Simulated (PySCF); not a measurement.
# Atomic calculation for Ta⁵⁷⁺

Ta⁵⁷⁺, configuration 1s2 2s2 2p6 3s2 3p4, multiplicity 3. Computed at this level: unrestricted LDA, even-tempered 17s12p4d4f, spin-free X2C-1e, Gaussian nucleus (PySCF).

## The input
```python
from pyscf import gto, scf, dft, mp, cc
mol = gto.M(atom="Ta 0 0 0", charge=57, spin=2, symmetry="D2h",
            basis=gto.etbs([(0, 17, 14, 2.5), (1, 12, 18, 2.5), (2, 4, 76, 2.7), (3, 4, 110, 2.7)]),
            nucmod="G")
mf = dft.UKS(mol, xc="LDA,VWN").sfx2c1e()
mf.irrep_nelec = {'Ag': (3, 3), 'B1u': (2, 1), 'B2u': (2, 2), 'B3u': (2, 1)}
mf.kernel()
```

The script is an equivalent of what the driver set up; the driver started from orbitals of its own, so the log can be shorter than this script's would be, and it computed the properties (radii, ⟨L²⟩, response) afterwards. It held the occupations shell by shell, which the script's counts by irreducible representation don't always enforce.

## The program's output (extracts)
```
damping factor = 0
level_shift factor = 0
DIIS = <class 'pyscf.scf.diis.CDIIS'>
diis_start_cycle = 1
diis_space = 10
diis_damp = 0
SCF conv_tol = 1e-09
SCF conv_tol_grad = None
number electrons alpha = 9  beta = 7
XC functionals = LDA,VWN
    P. A. M. Dirac.,  Math. Proc. Cambridge Philos. Soc. 26, 376 (1930)
    F. Bloch.,  Z. Phys. 57, 545 (1929)
    S. H. Vosko, L. Wilk, and M. Nusair.,  Can. J. Phys. 58, 1200 (1980)
cycle= 1 E= -12118.6160334749  delta_E= -0.0251  |g|= 0.0768  |ddm|= 0.0309
cycle= 2 E= -12118.6160414364  delta_E= -7.96e-06  |g|= 0.004  |ddm|= 0.000643
cycle= 3 E= -12118.6160414654  delta_E= -2.9e-08  |g|= 8.44e-05  |ddm|= 3.93e-05
cycle= 4 E= -12118.6160414654  delta_E= -1.82e-11  |g|= 9.02e-07  |ddm|= 1.2e-06
converged SCF energy = -12118.6160414654  <S^2> = 2.0000528  2S+1 = 3.0000352
```

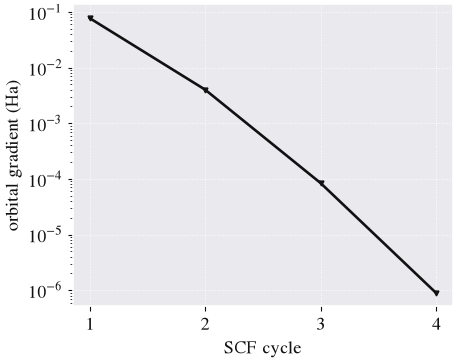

**Figure 1.** Convergence: orbital gradient against the SCF cycle. The residual falls at every step. It goes from 0.077 to 9.0×10⁻⁷ in 4 steps.

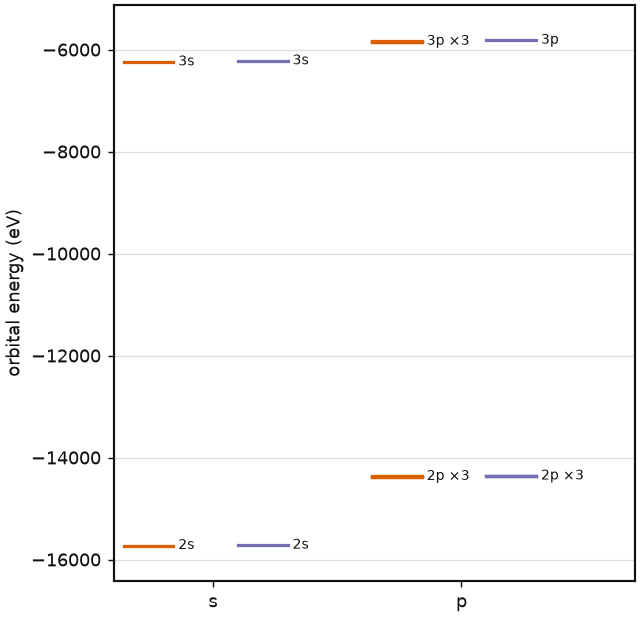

**Figure 2.** Orbital energies of the mean field, from the top down to −15.73 keV, by angular momentum, α spin at the left of each column and β at the right; ×n counts the orbitals under one label. Empty levels that the record names by l alone aren't drawn. The highest filled orbital is 3p β at −5817 eV, the lowest empty one p β at −5818 eV.

## Results in brief

- outcome: converged
- total energy: −12118.6160 hartree
- ⟨S²⟩: 2.000
- ⟨L²⟩: 2.00
- SCF iterations: 4
- hardware: 1 CPU thread, shared host

## Remarks

The driver held the occupations shell by shell, and empty p levels lie below the filled 3p.
